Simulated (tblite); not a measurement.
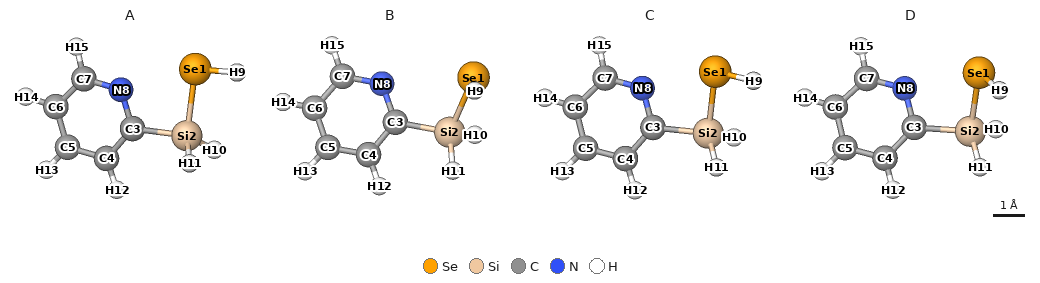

4 geometries from one relaxation of C5H7NSeSi, in shuffled order. A ball-and-stick model, seen at a tilt.

The calculation used tblite, GFN2-xTB geometry optimisation, gas phase. 

Put them in the order of the run, from the start to the converged end.

Answer. B, D, C, A. They are steps 0, 49, 78, 119, at +0.468 eV, +0.151 eV, +0.061 eV relative to the last. Over 119 geometry steps the energy falls by 0.468 eV. The atom that moves furthest after the best rigid fit is H9 (1.58 Å). Largest moves by element: H 1.58 Å, Se 0.71 Å, N 0.56 Å, C 0.45 Å, Si 0.42 Å. Near-neighbour distances that change, for instance: Se1–N8 3.513 → 2.725 Å, Se1–H9 1.540 → 1.449 Å, Si2–C3 1.843 → 1.889 Å, C4–H12 1.110 → 1.079 Å. Among the angles between lasting bonds that change: Se1–Si2–C3 107.4° → 94.2°, Si2–Se1–H9 107.1° → 96.9°, Si2–C3–N8 121.0° → 111.0°. Groups turn about Se1–Si2 by about 80°, Si2–C3 by about 35°. Cost: 0.76 s on 1 thread of Arm Neoverse V2, with other jobs on the host.
